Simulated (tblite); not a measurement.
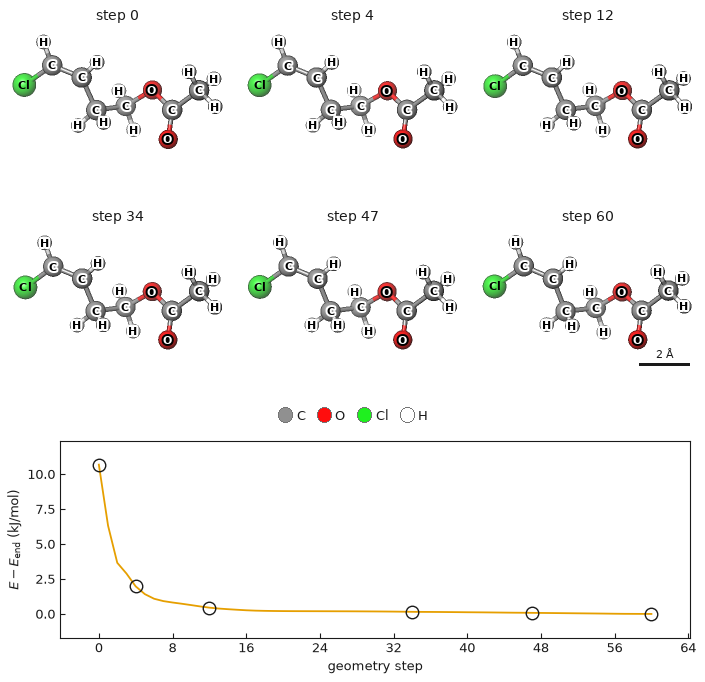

Frames of a relaxation of C6H9ClO2, marked on the history of the run. The picture is a ball-and-stick view, seen at a tilt.

All numbers below come from GFN2-xTB geometry optimisation, gas phase in tblite 0.8.0. 

Q: What happens along the run?

A: An H atom moves most after the best rigid fit: 0.14 Å. Largest moves by element: H 0.14 Å, Cl 0.13 Å, C 0.08 Å, O 0.05 Å. Some distances before and after: C–O 1.365 → 1.340 Å, C–C 1.343 → 1.322 Å, C–C 1.485 → 1.506 Å, C–C 1.513 → 1.494 Å. Among the angles between lasting bonds that change: H–C–H 106.8° → 110.3°, O–C–H 107.9° → 105.4°, C–C–H 107.2° → 109.7°. After 60 geometry steps the energy has fallen by 10.7 kJ/mol. Cost: 0.38 s on 1 thread of Arm Neoverse V2 (shared host). From step 0 to 4: an O atom moves most (0.03 Å), energy −8.71 kJ/mol. From step 4 to 12: Cl and H atoms move most (0.05 Å), energy −1.52 kJ/mol. From step 12 to 34: an H atom moves most (0.04 Å), energy −0.30 kJ/mol. From step 34 to 47: the Cl atom moves most (0.05 Å), energy −0.07 kJ/mol. From step 47 to 60: the Cl atom moves most (0.05 Å), energy −0.08 kJ/mol.

```tsv
step	E − E(0), kJ/mol
0	0.00
1	-4.37
2	-7.02
3	-7.79
4	-8.71
5	-9.27
6	-9.59
7	-9.76
8	-9.86
9	-9.95
10	-10.05
13	-10.29
15	-10.38
18	-10.46
21	-10.48
23	-10.48
26	-10.49
28	-10.49
31	-10.51
34	-10.53
36	-10.54
39	-10.55
42	-10.57
44	-10.58
47	-10.60
49	-10.62
52	-10.64
55	-10.66
57	-10.67
60	-10.68
```
